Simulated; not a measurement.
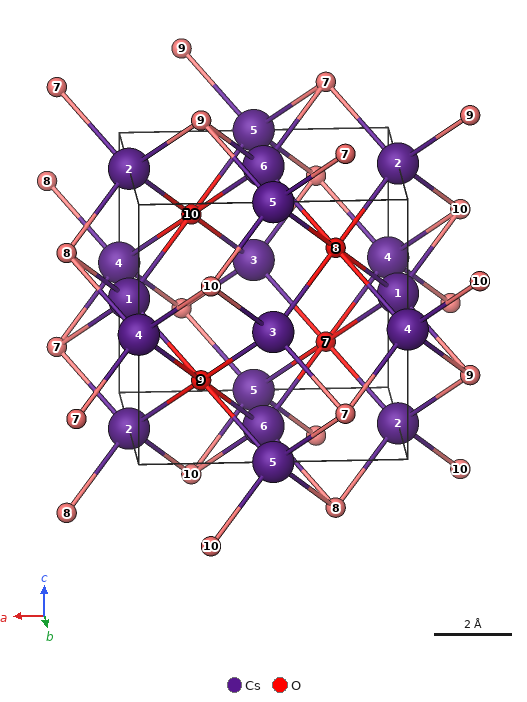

*The structure (ball-and-stick view of the cell of the calculation, seen at an oblique angle; neighbours outside the cell are drawn fainter; atoms are numbered from 1 in the order of the input).*

Near neighbours in the crystal (not all of them lie inside the picture): Cs has 4 O at 3.04 Å; O has 6 Cs at 3.04 Å.

## Run report: Cs$_{3}$O$_{2}$, single-point calculation

Cs$_{3}$O$_{2}$ (Pn-3m, 10 atoms in the cell), computed with DFT PBE, scalar-relativistic, plane waves, PAW, spin-polarised.

The structure was made by swapping elements on the sites of another compound; it need not be a known phase. It belongs to a series of runs on one base structure; here: Mg3P2 type (Pn-3m, No. 224). Figures and captions count atoms from 1; the log counts them from 0 in places.

## Input file
```yaml
crystal:
  lattice:
    - [7.0307842633, 0.0, 0.0]
    - [0.0, 7.0307842633, 0.0]
    - [0.0, 0.0, 7.0307842633]
  atoms:
    - { symbol: Cs, position: [0.0, 0.5, 0.5] }
    - { symbol: Cs, position: [0.0, 0.5, 0.0] }
    - { symbol: Cs, position: [0.5, 0.0, 0.5] }
    - { symbol: Cs, position: [0.0, 0.0, 0.5] }
    - { symbol: Cs, position: [0.5, 0.0, 0.0] }
    - { symbol: Cs, position: [0.5, 0.5, 0.0] }
    - { symbol: O, position: [0.25, 0.25, 0.25], spin: 1.0 }
    - { symbol: O, position: [0.25, 0.75, 0.75], spin: 1.0 }
    - { symbol: O, position: [0.75, 0.75, 0.25], spin: 1.0 }
    - { symbol: O, position: [0.75, 0.25, 0.75], spin: 1.0 }
basis:
  ecutwfc: 420
kpoints:
  mp_grid: { grid: [4, 4, 4] }
hamiltonian:
  xc: pbe
scf:
  occupations: { method: gaussian, width: 0.1 }
  lower_state_search: "off"
output:
  forces: true
  stress: true
  eigenvalues: true
  populations: true
magnetization:
  spin_polarized: true
```

Machine: 1 thread of Arm Neoverse V2, 112 GiB of memory available, shared host.

Command:
```bash
dft run input.yaml --threads 1 --pin off --max-ram 2560MiB --backend cpu --events-out ev --progress --plain --runs-dir out
```

## What the program printed
```
Engine: dft, aarch64-unknown-linux-gnu
Pseudopotentials: kind: paw
Pseudopotential: Cs, paw, valence charge 9, recommended cutoff 420 eV (normal), Cs.paw
Pseudopotential: O, paw, valence charge 6, recommended cutoff 420 eV (normal), O.paw
Functional definition: PBE
  parameter kappa = 0.804
  parameter beta = 0.06672455060314922
  exchange = pbe_x(kappa = kappa, mu = beta*pi^2/3)
  correlation = pbe_c(beta = beta)
Crystal: 10 atoms, lattice volume = 347.545 Å³
Basis set: ecut = 420 eV, 6859 PW (Γ), exchange–correlation on 96×96×96 points (8 copies of the dense FFT grid, shifted against one another)
Bands: 51, of which v1, the nominal top of the filled ones, is band 39 counted from 1 (38 counted from 0)
Symmetry: 48 space group operations
Space group: Pn-3m (ITA 224), of the structure as read, at distance tolerance 7.0e-5 Å
Magnetic group: BNS 224.110 (UNI 1612), of the structure as read, at distance tolerance 7.0e-5 Å
k-points: 10 of 64
Non-local potential: Cs, projectors of the file, l = 0: 3, l = 1: 2, l = 2: 2, l = 3: 2
Non-local potential: O, projectors of the file, l = 0: 2, l = 1: 2, l = 2: 1
PAW form: soft (Blöchl's): semilocal exchange-correlation on the pseudo side does not see the compensation charge
PAW one-centre angular grid: Cs, 194 points (default); XC on 64 Gauss nodes
PAW one-centre angular grid: O, 110 points (default); XC on 64 Gauss nodes
Initial density: superposition of atomic densities (chi_scale 0.1, normalization cell, long waves kept (reshape's long-wave potential 0.00 eV rms))
Starting moments: Σ|m| = 4 μB on 4 of 10 sites
Initial wavefunctions: pseudopotential atomic-orbital guess
Functional: x = pbe(κ = 0.804, μ = 0.2195149727645171), c = pbe(β = 0.06672455060314922)
SCF iter   1: F=—  HF=-36297.462581 eV  |F-HF|=—  |Δ(HF+E_count)|=         —  Δρ=6.03e-2 (↑6.03e-2 ↓4.22e-2)  dr2=3.74e1  dr2_m=5.10e-1  M=2.001 μB ∫|m|=3.423 μB  β_m=0.30  ethr=3.10e-3  ⟨swp⟩=13.1  Hψ=5963  notcnv=0
preconditioner: auto → Kerker (q_TF=auto, 2.127 Å⁻¹)  [metal: Δε(μ)=0.015 eV  Ē_g=10.041 eV  σ=0.100 eV  W_gap=0.08  n_scr=56 (ndim 8)  ℏωp=16.2 eV  f_vac=0.000  D(μ)=7.59/eV (n_scr^D=32)]
spin=Collinear: Kerker preconditioning applied to the charge; magnetization (m = ρ↑ − ρ↓) channel mixes plain (no charge-response kernel on spin).
SCF iter   2: F=—  HF=-36291.820590 eV  |F-HF|=—  |Δ(HF+E_count)|=    5.64e0  Δρ=1.75e-2 (↑1.47e-2 ↓1.75e-2)  dr2=2.27e0  dr2_m=4.68e-1  M=2.000 μB ∫|m|=2.675 μB  β_m=0.30  ethr=3.10e-3  ⟨swp⟩=3.2  Hψ=2236  notcnv=0  defer=125
SCF iter   3: F=—  HF=-36291.788631 eV  |F-HF|=—  |Δ(HF+E_count)|=   3.20e-2  Δρ=1.43e-2 (↑9.25e-3 ↓1.43e-2)  dr2=1.45e0  dr2_m=2.84e-1  M=2.000 μB ∫|m|=2.563 μB  β_m=0.30  ethr=2.91e-3  ⟨swp⟩=1.1  Hψ=904  notcnv=0  defer=125
SCF iter   4: F=—  HF=-36291.581183 eV  |F-HF|=—  |Δ(HF+E_count)|=   2.07e-1  Δρ=1.21e-2 (↑9.77e-3 ↓1.21e-2)  dr2=5.46e-1  dr2_m=8.68e-2  M=2.000 μB ∫|m|=2.350 μB  β_m=0.30  ethr=1.86e-3  ⟨swp⟩=3.4  Hψ=1947  notcnv=0  defer=140
SCF iter   5: F=—  HF=-36291.594337 eV  |F-HF|=—  |Δ(HF+E_count)|=   1.32e-2  Δρ=6.44e-3 (↑6.44e-3 ↓4.87e-3)  dr2=2.39e-1  dr2_m=7.02e-2  M=2.000 μB ∫|m|=2.358 μB  β_m=0.30  ethr=7.00e-4  ⟨swp⟩=1.4  Hψ=1129  notcnv=0  defer=140
SCF iter   6: F=—  HF=-36291.633647 eV  |F-HF|=—  |Δ(HF+E_count)|=   3.93e-2  Δρ=5.09e-3 (↑5.09e-3 ↓3.32e-3)  dr2=5.44e-2  dr2_m=4.58e-2  M=2.000 μB ∫|m|=2.320 μB  β_m=0.30  ethr=3.06e-4  ⟨swp⟩=2.0  Hψ=1658  notcnv=0  defer=140
Mixer restart at iter 6: flushing history
spin-set hold released at iteration 6 (site moments contracting): the magnetisation degrees of freedom join the quasi-Newton model from the next iteration; the mixer history was flushed
SCF iter   7: F=—  HF=-36291.656940 eV  |F-HF|=—  |Δ(HF+E_count)|=   2.33e-2  Δρ=3.84e-3 (↑3.30e-3 ↓3.84e-3)  dr2=3.30e-2  dr2_m=3.50e-2  M=2.000 μB ∫|m|=2.296 μB  β_m=0.65  ethr=6.98e-5  ⟨swp⟩=1.7  Hψ=999  notcnv=0  defer=140
SCF iter   8: F=—  HF=-36291.708271 eV  |F-HF|=—  |Δ(HF+E_count)|=   5.13e-2  Δρ=2.86e-3 (↑1.67e-3 ↓2.86e-3)  dr2=2.38e-2  dr2_m=1.20e-2  M=2.000 μB ∫|m|=2.259 μB  β_m=0.82  ethr=4.23e-5  ⟨swp⟩=2.0  Hψ=1655  notcnv=0  defer=140
SCF iter   9: F=—  HF=-36291.733879 eV  |F-HF|=—  |Δ(HF+E_count)|=   2.56e-2  Δρ=8.99e-4 (↑8.99e-4 ↓6.02e-4)  dr2=1.12e-2  dr2_m=1.19e-4  M=2.000 μB ∫|m|=2.218 μB  β_m=0.82  ethr=3.06e-5  ⟨swp⟩=2.0  Hψ=1700  notcnv=0  defer=140
SCF iter  10: F=—  HF=-36291.733884 eV  |F-HF|=—  |Δ(HF+E_count)|=   5.42e-6  Δρ=2.28e-4 (↑2.28e-4 ↓2.26e-4)  dr2=3.64e-3  dr2_m=9.76e-7  M=2.000 μB ∫|m|=2.221 μB  β_m=0.91  ethr=1.44e-5  ⟨swp⟩=2.0  Hψ=1239  notcnv=0  defer=140
SCF iter  11: F=—  HF=-36291.736686 eV  |F-HF|=—  |Δ(HF+E_count)|=   2.80e-3  Δρ=3.57e-4 (↑1.18e-4 ↓3.57e-4)  dr2=2.14e-4  dr2_m=1.52e-4  M=2.000 μB ∫|m|=2.215 μB  β_m=0.96  ethr=4.67e-6  ⟨swp⟩=2.3  Hψ=1599  notcnv=0  defer=140
SCF iter  12: F=—  HF=-36291.737033 eV  |F-HF|=—  |Δ(HF+E_count)|=   3.48e-4  Δρ=5.01e-5 (↑2.33e-5 ↓5.01e-5)  dr2=1.53e-5  dr2_m=1.67e-6  M=2.000 μB ∫|m|=2.216 μB  β_m=0.98  ethr=2.74e-7  ⟨swp⟩=2.0  Hψ=1612  notcnv=0  defer=140
SCF iter  13: F=—  HF=-36291.737226 eV  |F-HF|=—  |Δ(HF+E_count)|=   1.92e-4  Δρ=1.06e-5 (↑6.49e-6 ↓1.06e-5)  dr2=9.40e-7  dr2_m=4.77e-8  M=2.000 μB ∫|m|=2.216 μB  β_m=0.99  ethr=1.96e-8  ⟨swp⟩=2.1  Hψ=1551  notcnv=0  defer=140
iter 14 met the thresholds in force, and the SCF goes on: an eigenvalue changes by 0.87 meV, over its tolerance of 0.50 meV (output.eigenvalues, Limitations)
SCF iter  14: F=-36291.737231 eV  HF=-36291.737231 eV  |F-HF|=4.44e-7  |Δ(HF+E_count)|=   5.12e-6  Δρ=2.90e-6 (↑1.71e-6 ↓2.90e-6)  dr2=8.54e-8  dr2_m=3.41e-9  M=2.000 μB ∫|m|=2.216 μB  β_m=0.99  ethr=1.28e-10  ⟨swp⟩=13.2  Hψ=6357  notcnv=0
SCF iter  15: F=-36291.737231 eV  HF=-36291.737231 eV  |F-HF|=2.70e-8  |Δ(HF+E_count)|=   4.96e-7  Δρ=6.34e-7 (↑4.98e-7 ↓6.34e-7)  dr2=9.82e-9  dr2_m=7.73e-11  M=2.000 μB ∫|m|=2.216 μB  ethr=1.10e-10  ⟨swp⟩=4.0  Hψ=3581  notcnv=0
SCF 1 converged in 15 iterations: F = -36291.737231 eV  dr2 = 9.82e-9
  greatest PAW one-centre occupation: 0.926 electrons in one spin orbital (limit 2), on the Cs atom at site 4 (counted from 0), in its partial waves of l = 0
```

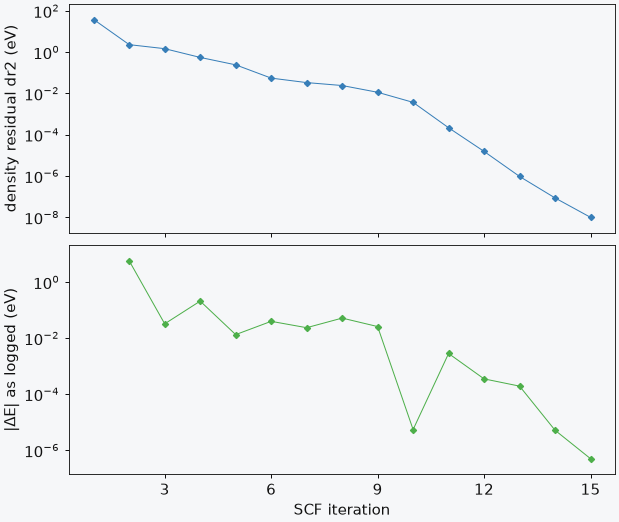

*Convergence of the self-consistent field: density residual dr2 and size of the energy change against the SCF iteration.*

The residual falls at every step.

```
SCF converged after 15 iterations
an eigenvalue changed by more than its tolerance at an iteration that met the thresholds in force, so the SCF went on 1 time: the last check found none over its tolerance
Magnetization: 2.0000 μB (40.0000 up, 38.0000 down)
Absolute magnetization: 2.2156 μB (∫|ρ↑−ρ↓|, with the PAW one-centre terms)
Spin contamination: 0.0228 ħ² per cell (⟨S²⟩ above its minimum at these occupations)
Per-site moments (μB) at R_I (Å): [(0.002818651625153752, 1.2558227922375425), (0.0028186516251536477, 1.2558227922375422), (0.0028186516251536443, 1.2558227922375425), (0.0028186516251537787, 1.2558227922375422), (0.0028186516251537436, 1.2558227922375422), (0.0028186516251537943, 1.2558227922375425), (0.4989319282164925, 1.2558227922375425), (0.49893192821649257, 1.2558227922375422), (0.49893192821649246, 1.2558227922375422), (0.49893192821649235, 1.2558227922375422)]
Free energy (F): -36291.737231 eV
Harris-Foulkes:  -36291.737231 eV  (|F-HF|=2.70e-8)
Internal energy: -36291.692185 eV  (E = F + TS)
E sigma→0 (E₀):  -36291.714708 eV
Entropy (-TS):   -0.045047 eV (-4.505 meV/atom)
Fermi energy:    4.538470 eV
--- Per-component energies (eV) ---
  E_band       = -325.054217
  E_kinetic    = 1550.592572
  E_local      = -3449.194071  (includes V_loc(G=0)·N_el)
  E_nonlocal   = 374.745463
  E_hartree    = 1301.004555
  E_xc         = -1345.314294
  E_vxc        = -1140.807937  (∫ρ·V_xc dr)
  E_paw        = -31028.790755  (= ΣΔE_a)
  E_vpaw       = -262.412016  (= ΣTr[D̂ρ^β])
  E_aug_tail   = 0.009333  (compensation charges beyond the density's cutoff)
  E_ewald      = -3694.744988
  E_smearing   = -0.045047  (= −TS)
  E_closure    = 0.000000  (closes the sum)
  Σ components = -36291.737231   (vs F -36291.737231, Δ=0.00e0)
--- Forces (eV/Å), atoms counted from 1 ---
  atom   1  Cs     0.00000000     0.00000000    -0.00000000
  atom   2  Cs     0.00000000     0.00000000    -0.00000000
  atom   3  Cs     0.00000000     0.00000000     0.00000000
  atom   4  Cs     0.00000000     0.00000000     0.00000000
  atom   5  Cs     0.00000000     0.00000000     0.00000000
  atom   6  Cs     0.00000000     0.00000000     0.00000000
  atom   7  O      0.00000000    -0.00000000     0.00000000
  atom   8  O      0.00000000    -0.00000000    -0.00000000
  atom   9  O      0.00000000    -0.00000000    -0.00000000
  atom  10  O      0.00000000    -0.00000000     0.00000000
  max |Σ_I F_I| component: 7.23e-20 eV/Å
--- Stress (GPa, compression-positive) ---
        0.771855      -0.000000       0.000000
       -0.000000       0.771855       0.000000
        0.000000       0.000000       0.771855
  P = ⅓ Tr σ = 0.7719 GPa (7.719 kbar)
--- Band table (eV; the first three rows and the last of 20) ---
  k-point 0 ↑: bands = ["-17.0300", "-16.8197", "-16.8197", "-16.4856", "-16.4856", "-16.3361", "-10.8685", "-10.8685", "-10.8685", "-10.7000", "-4.7763", "-4.7763", "-4.7763", "-4.5949", "-4.5949", "-4.5949", "-3.5223", "-3.5223", "-3.5223", "-3.2985", "-3.2985", "-3.2985", "-2.3727", "-2.3727", "-2.3727", "-2.3597", "-2.3597", "-2.3597", "2.9307", "3.2401", "3.2401", "3.2401", "3.5952", "3.5952", "3.7470", "3.7470", "3.7470", "4.1263", "4.1263", "4.1263", "6.7639", "7.5668", "7.5668", "7.5668", "8.4996", "8.4996", "8.8157", "8.8405", "9.0580", "9.5117", "9.5117"]
  k-point 1 ↑: bands = ["-16.9946", "-16.8447", "-16.7736", "-16.5376", "-16.4716", "-16.3675", "-10.8682", "-10.8682", "-10.8409", "-10.7221", "-4.7935", "-4.7935", "-4.5770", "-4.5770", "-4.4855", "-4.3416", "-3.5205", "-3.4929", "-3.4929", "-3.3295", "-3.3295", "-3.3145", "-2.8056", "-2.7412", "-2.3763", "-2.3763", "-2.3645", "-2.3645", "2.9933", "3.1974", "3.2853", "3.2853", "3.5756", "3.6905", "3.7405", "3.7695", "3.7695", "4.0581", "4.0581", "4.0879", "7.1439", "7.8036", "7.8137", "7.8137", "8.5736", "8.8102", "8.8198", "8.9148", "9.3381", "9.3563", "9.7959"]
  k-point 2 ↑: bands = ["-16.9143", "-16.9143", "-16.6586", "-16.6586", "-16.4283", "-16.4283", "-10.8679", "-10.8679", "-10.7787", "-10.7787", "-4.8091", "-4.8091", "-4.5602", "-4.5602", "-3.7327", "-3.7327", "-3.7169", "-3.7169", "-3.4502", "-3.4502", "-3.3742", "-3.3742", "-3.2875", "-3.2875", "-2.3812", "-2.3812", "-2.3679", "-2.3679", "3.1096", "3.1096", "3.3286", "3.3286", "3.5937", "3.5937", "3.8285", "3.8285", "3.9567", "3.9567", "3.9597", "3.9597", "7.9237", "7.9237", "8.1382", "8.1382", "8.6694", "8.6694", "8.7588", "8.7588", "9.2636", "9.2636", "9.9651"]
  k-point 9 ↓: bands = ["-16.6773", "-16.6773", "-16.6773", "-16.6691", "-16.6691", "-16.6691", "-10.1153", "-10.0452", "-10.0452", "-10.0452", "-3.7827", "-3.7827", "-3.7827", "-3.7187", "-3.7187", "-3.7187", "-3.7127", "-3.6560", "-3.6560", "-3.6560", "-3.4973", "-3.4973", "-3.4973", "-3.4050", "-3.4050", "-3.3401", "-3.3401", "-3.2823", "4.1499", "4.1499", "4.1862", "4.1862", "4.1862", "4.2604", "4.2604", "4.2604", "4.4598", "4.4598", "4.4598", "4.7456", "8.3240", "8.5654", "8.5654", "8.5654", "9.6807", "9.6807", "9.6807", "9.9291", "10.1026", "10.1026", "10.3567"]
--- Löwdin populations: 10 sites ---
  site symbol       q [e]    m [muB]
     0     Cs      8.1162    -0.0061
     1     Cs      8.1162    -0.0061
     2     Cs      8.1162    -0.0061
     3     Cs      8.1162    -0.0061
     4     Cs      8.1162    -0.0061
     5     Cs      8.1162    -0.0061
     6      O      7.0549     0.5306
     7      O      7.0549     0.5306
     8      O      7.0549     0.5306
     9      O      7.0549     0.5306
  spilling = 0.013889 (of n_electrons = 78.000000)
```

## File populations.tsv
```
# site	symbol	l	j	q_up	q_dn
# orbitals = lowdin
# n_electrons = 78.000000
# spilling = 0.013889
0	Cs	0_5S	-	0.946510	0.946944
0	Cs	0_6S	-	0.140521	0.150954
0	Cs	1_5P	-	2.968020	2.963240
1	Cs	0_5S	-	0.946510	0.946944
1	Cs	0_6S	-	0.140521	0.150954
1	Cs	1_5P	-	2.968020	2.963240
2	Cs	0_5S	-	0.946510	0.946944
2	Cs	0_6S	-	0.140521	0.150954
2	Cs	1_5P	-	2.968020	2.963240
3	Cs	0_5S	-	0.946510	0.946944
3	Cs	0_6S	-	0.140521	0.150954
3	Cs	1_5P	-	2.968020	2.963240
4	Cs	0_5S	-	0.946510	0.946944
4	Cs	0_6S	-	0.140521	0.150954
4	Cs	1_5P	-	2.968020	2.963240
5	Cs	0_5S	-	0.946510	0.946944
5	Cs	0_6S	-	0.140521	0.150954
5	Cs	1_5P	-	2.968020	2.963240
6	O	0_2S	-	0.963243	0.960625
6	O	1_2P	-	2.829512	2.301505
7	O	0_2S	-	0.963243	0.960625
7	O	1_2P	-	2.829512	2.301505
8	O	0_2S	-	0.963243	0.960625
8	O	1_2P	-	2.829512	2.301505
9	O	0_2S	-	0.963243	0.960625
9	O	1_2P	-	2.829512	2.301505
```

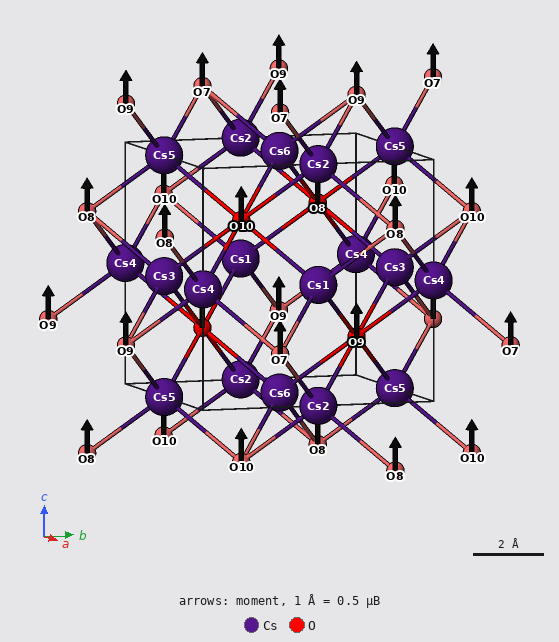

*Magnetic moments of the sites as black arrows (ball-and-stick view of the cell of the calculation, seen slightly off an axis; neighbours outside the cell are drawn fainter; atoms are numbered from 1 in the order of the input); small moments hardly show. The run is collinear, so the axis drawn is arbitrary.*

Site moments: all 4 O atoms (0.50 μB). They are counted near the atoms and needn't add up to the moment of the cell.

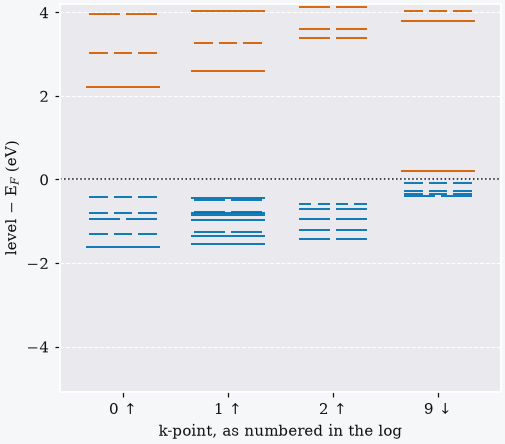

*Kohn–Sham levels near the Fermi level (dotted) at the few k-points that the log prints; levels within 0.02 eV of each other stand side by side.*

The system is metallic on the full mesh.

## Key numbers

```json
{"quantity": "outcome", "value": "converged"}
{"quantity": "space group (tolerance 0.01 Å)", "value": "Pn-3m (224)"}
{"quantity": "electrons treated", "value": "78"}
{"quantity": "free energy", "value": "−36291.7372 eV"}
{"quantity": "Fermi energy", "value": "4.538 eV"}
{"quantity": "gap on the k-point mesh", "value": "none (metallic)"}
{"quantity": "net moment of the cell", "value": "2.00 μB"}
{"quantity": "integrated absolute moment", "value": "2.22 μB"}
{"quantity": "pressure", "value": "0.77 GPa"}
{"quantity": "largest force (length of the vector)", "value": "under 0.001 eV/Å"}
{"quantity": "wall time", "value": "50 s"}
{"quantity": "peak memory", "value": "0.75 GiB"}
```
